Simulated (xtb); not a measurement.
**CH8AlB2N (SMILES B[N]([AlH2])BC) at GFN2-xTB**

What is the energy change on altering one bond length of CH8AlB2N at GFN2-xTB? 

The results are computed with xtb 6.7.1.

19 further runs of the same task are left out: 19 set aside as unsound or not needed.

## Step 1: The system as given

CH8AlB2N: 13 atoms, total charge 0, spin state singlet. SMILES: `B[N]([AlH2])BC`. Geometry: a GFN2-xTB relaxation, a rough one for these elements and not checked as a minimum. This is one conformer, not always the lowest.

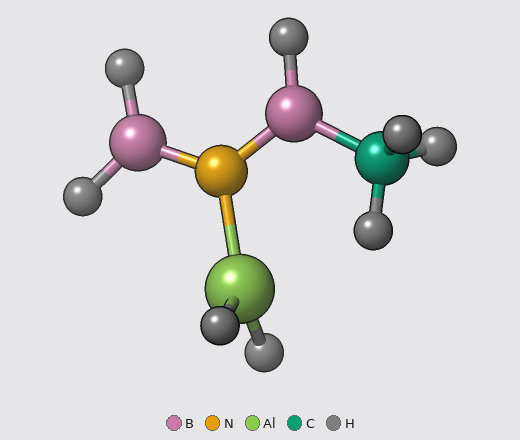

The structure, seen from a chosen angle (boron pink, nitrogen amber, aluminium green, carbon teal, hydrogen grey).

## Step 2: Energy and forces at GFN2-xTB

The input, geom.xyz:

```xyz
13

B      0.88526000     1.45578000     1.34778000
N      0.30044000     0.46996000     0.50004000
Al    -0.50685000    -1.01245000     1.23642000
B      0.29096000     0.55495000    -0.92595000
C     -0.44726000    -0.61695000    -1.69288000
H      1.39620000     2.41286000     0.90577000
H      0.83332000     1.27360000     2.51352000
H      0.32152000    -2.28945000     1.49710000
H     -1.96119000    -0.92500000     1.74886000
H      0.80264000     1.44177000    -1.49745000
H     -0.86959000    -1.34071000    -0.96886000
H     -1.26755000    -0.25708000    -2.31197000
H      0.22208000    -1.16727000    -2.35239000
```

Started as:

```sh
$ xtb --grad --gfn 2 --json -c 0 -- geom.xyz > out.txt
```

What it wrote:

```text
* xtb version 6.7.1
[...]
          :  # basis functions                  34          :
[...]
          :  # electrons                        26          :
[...]
          :  Hamiltonian                  GFN2-xTB          :
[...]
          :  net charge                          0          :
          :  unpaired electrons                  0          :
[...]
   *** convergence criteria satisfied after 14 iterations ***
[...]
         ::                     SUMMARY                     ::
         :::::::::::::::::::::::::::::::::::::::::::::::::::::
         :: total energy             -12.748871382088 Eh    ::
         :: gradient norm              0.000536226844 Eh/a0 ::
         :: HOMO-LUMO gap              3.780501648074 eV    ::
         ::.................................................::
         :: SCC energy               -12.899583095322 Eh    ::
         :: -> isotropic ES            0.074828840406 Eh    ::
         :: -> anisotropic ES          0.011767201080 Eh    ::
         :: -> anisotropic XC         -0.002130533815 Eh    ::
         :: -> dispersion             -0.007524495557 Eh    ::
         :: repulsion energy           0.150711713234 Eh    ::
         :: add. restraining           0.000000000000 Eh    ::
         :: total charge               0.000000000000 e     ::
         :::::::::::::::::::::::::::::::::::::::::::::::::::::
[...]
        13        2.0000           -0.3891964             -10.5906 (HOMO)
        14                         -0.2502655              -6.8101 (LUMO)
[...]
     #   Z          covCN         q      C6AA      α(0)
     1   5 B        2.816     0.277    17.197     6.928
     2   7 N        2.461    -0.320    28.302     7.900
     3  13 Al       2.830     0.411    92.500    19.604
     4   5 B        2.816     0.276    17.218     6.932
     5   6 C        3.694    -0.180    24.224     7.041
     6   1 H        0.938    -0.097     5.442     3.647
     7   1 H        0.935    -0.116     6.150     3.878
     8   1 H        0.882    -0.155     7.974     4.420
     9   1 H        0.882    -0.154     7.943     4.412
    10   1 H        0.938    -0.084     5.041     3.510
    11   1 H        0.955     0.034     2.519     2.481
    12   1 H        0.925     0.053     2.280     2.362
    13   1 H        0.925     0.054     2.266     2.354
[...]
molecular dipole:
                 x           y           z       tot (Debye)
 q only:       -0.056      -0.051      -0.503
   full:       -0.172      -0.242      -0.520       1.522
molecular quadrupole (traceless):
[...]
          | TOTAL ENERGY              -12.748871382088 Eh   |
          | GRADIENT NORM               0.000536226844 Eh/α |
          | HOMO-LUMO GAP               3.780501648074 eV   |
           -------------------------------------------------
[...]
```

Standard error:

```text
normal termination of xtb
```

It took 0.043 s on 1 thread of Intel Xeon Platinum 8488C (Sapphire Rapids), shared host.

## Step 3: The distorted shape, same level

The input, .CHRG:

```
0
```

The input, .UHF:

```
0
```

The input, geom.xyz:

```xyz
13

B      0.92681     1.60153     0.41515
N      0.34199     0.61571    -0.43259
Al    -0.46530    -0.86670     0.30379
B      0.33251     0.70070    -1.85858
C     -0.40571    -0.47120    -2.62551
H      1.43775     2.55861    -0.02686
H      0.83332     1.27360     2.51352
H      0.36307    -2.14370     0.56447
H     -1.91964    -0.77925     0.81623
H      0.84419     1.58752    -2.43008
H     -0.82804    -1.19496    -1.90149
H     -1.22600    -0.11133    -3.24460
H      0.26363    -1.02152    -3.28502
```

Started as:

```sh
$ xtb geom.xyz --gfn2 --grad --json > run.log 2> xtb.err
```

What it wrote:

```text
* xtb version 6.7.1
[...]
          :  # basis functions                  34          :
[...]
          :  # electrons                        26          :
[...]
          :  Hamiltonian                  GFN2-xTB          :
[...]
          :  net charge                          0          :
          :  unpaired electrons                  0          :
[...]
   *** convergence criteria satisfied after 15 iterations ***
[...]
         ::                     SUMMARY                     ::
         :::::::::::::::::::::::::::::::::::::::::::::::::::::
         :: total energy             -12.659264892787 Eh    ::
         :: gradient norm              0.070672912071 Eh/a0 ::
         :: HOMO-LUMO gap              2.722447291883 eV    ::
         ::.................................................::
         :: SCC energy               -12.799291137546 Eh    ::
         :: -> isotropic ES            0.075622510826 Eh    ::
         :: -> anisotropic ES          0.009104310216 Eh    ::
         :: -> anisotropic XC          0.003103615693 Eh    ::
         :: -> dispersion             -0.008753878457 Eh    ::
         :: repulsion energy           0.140026244758 Eh    ::
         :: add. restraining           0.000000000000 Eh    ::
         :: total charge               0.000000000000 e     ::
         :::::::::::::::::::::::::::::::::::::::::::::::::::::
[...]
        13        2.0000           -0.3734948             -10.1633 (HOMO)
        14                         -0.2734467              -7.4409 (LUMO)
[...]
     #   Z          covCN         q      C6AA      α(0)
     1   5 B        1.881     0.309    34.765    12.415
     2   7 N        2.461    -0.300    27.804     7.830
     3  13 Al       2.830     0.413    92.465    19.600
     4   5 B        2.816     0.279    17.168     6.922
     5   6 C        3.694    -0.184    24.299     7.052
     6   1 H        0.938    -0.051     4.115     3.172
     7   1 H        0.000    -0.250    38.461    11.340
     8   1 H        0.882    -0.155     7.963     4.417
     9   1 H        0.882    -0.156     8.014     4.431
    10   1 H        0.938    -0.080     4.916     3.466
    11   1 H        0.955     0.050     2.313     2.377
    12   1 H        0.925     0.061     2.187     2.313
    13   1 H        0.925     0.063     2.170     2.303
[...]
molecular dipole:
                 x           y           z       tot (Debye)
 q only:       -0.089      -0.035      -1.506
   full:       -0.168      -0.174      -1.395       3.598
molecular quadrupole (traceless):
[...]
          | TOTAL ENERGY              -12.659264892787 Eh   |
          | GRADIENT NORM               0.070672912071 Eh/α |
          | HOMO-LUMO GAP               2.722447291883 eV   |
           -------------------------------------------------
[...]
```

Standard error:

```text
normal termination of xtb
```

Run time: 0.038 s. Hardware: 1 thread of Intel Xeon Platinum 8488C (Sapphire Rapids), shared host.

## Step 4: Summary of results

At GFN2-xTB:

| quantity | value |
| --- | --- |
| first shape: total energy | -12.74887 Eh |
| first shape: dipole moment | 1.52 D |
| first shape: HOMO energy | -10.59 eV |
| first shape: LUMO energy | -6.81 eV |
| first shape: HOMO–LUMO gap | 3.78 eV |
| first shape: dispersion energy | -19.76 kJ/mol |
| first shape: largest force on an atom | 0.013 eV/Å |
| first shape: mean polarisability (D4 model) | 75.5 bohr³ |
| distorted shape: total energy | -12.65926 Eh |
| distorted shape: dipole moment | 3.60 D |
| distorted shape: HOMO energy | -10.16 eV |
| distorted shape: LUMO energy | -7.44 eV |
| distorted shape: HOMO–LUMO gap | 2.72 eV |
| distorted shape: dispersion energy | -22.98 kJ/mol |
| distorted shape: largest force on an atom | 2.786 eV/Å |
| distorted shape: mean polarisability (D4 model) | 87.6 bohr³ |
| energy change with the B1–H7 bond stretched from 1.181 to 2.126 Å | 2.438 eV |

**Reading.** With the B1–H7 bond stretched from 1.181 to 2.126 Å the energy rises by 2.44 eV (235 kJ/mol).
